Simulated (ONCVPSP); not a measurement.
Pseudopotential generation for Tb

Terbium (Tb, Z = 65), core [Xe], reference valence 4f9 6s2, valence charge 11. Level asked for: ONCV potential, PBEsol, scalar-relativistic, made with ONCVPSP 4.0.1.

**Input**
```
# ATOM AND REFERENCE CONFIGURATION
# atsym  z   nc   nv     iexc    psfile
  Tb 65.00   11    2  -116133      upf
#
#   n    l    f
    1    0    2.00
    2    0    2.00
    2    1    6.00
    3    0    2.00
    3    1    6.00
    3    2   10.00
    4    0    2.00
    4    1    6.00
    4    2   10.00
    5    0    2.00
    5    1    6.00
    4    3    9.00
    6    0    2.00
#
# PSEUDOPOTENTIAL AND OPTIMIZATION
# lmax
    3
#
#   l,   rc,      ep,       ncon, nbas, qcut
    0    3.50    0.00    4    8    1.90
    1    3.70    0.02    3    7    2.10
    2    3.50    0.05    4    9    2.70
    3    1.00    0.00    3    8   20.30
#
# LOCAL POTENTIAL
# lloc, lpopt,  rc(5),   dvloc0
    4    5    0.70   -1.00
#
# VANDERBILT-KLEINMAN-BYLANDER PROJECTORs
# l, nproj, debl
    0    2    1.70
    1    2    3.30
    2    2    0.50
    3    2    1.80
#
# MODEL CORE CHARGE
# icmod, fcfact, rcfact
    3    2.50    1.45
#
# LOG DERIVATIVE ANALYSIS
# epsh1, epsh2, depsh
   -2.00    5.00    0.02
#
# OUTPUT GRID
# rlmax, drl
    6.00    0.01
#
# TEST CONFIGURATIONS
# ncnf
    4
# nvcnf
#   n    l    f
    2
    4    3    9.00
    6    0    1.00
#
    2
    4    3    9.00
    6    0    0.00
#
    2
    4    3    8.00
    6    0    0.00
#
    2
    4    3   10.00
    6    0    0.00
#
```

Command:
```bash
oncvpsp.x < Tb.dat > Tb.out
```

**Log (extracts)**
```
ONCVPSP  (Optimized Norm-Conservinng Vanderbilt PSeudopotential)
scalar-relativistic version 4.0.1

ONCVPSP  (Optimized Norm-Conservinng Vanderbilt PSeudopotential)
scalar-relativistic version 4.0.1 03/01/2019

While it is not required under the terms of the GNU GPL, it is
suggested that you cite D. R. Hamann, Phys. Rev. B 88, 085117 (2013)
in any publication utilizing these pseudopotentials.

LXC   Exchange
LXC     Perdew, Burke & Ernzerhof SOL (GGA)
LXC   Correlation
LXC     Perdew, Burke & Ernzerhof SOL (GGA)

sratom123: lschfb convergence ERROR n,l,iter=   4   3   4
```

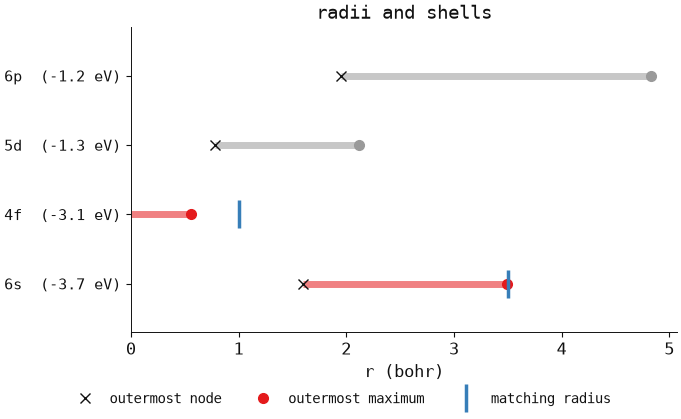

*Outer shells of the all-electron reference atom: each bar runs from the outermost node (or the nucleus) to the outermost maximum of u(r); the tick is the radius chosen for the pseudo-wave. Shells without a tick have no pseudo-wave of their own. Levels, nodes and maxima are from ld1.x, scalar-relativistic.*

- Radii against the shells: 6s: 3.50 bohr, outside the maximum; 4f: 1.00 bohr, outside the maximum.

**Outcome**

- outcome: refused by the program
- hardware: 1 CPU thread, shared host

**Diagnosis**

The generator stopped with the message “sratom123: lschfb convergence ERROR n,l,iter= 4 3 4”. In words: the all-electron bound-state solver failed for one shell.

The ONCVPSP run behind this lasted 0.08 s of wall time on one thread (processor not recorded).
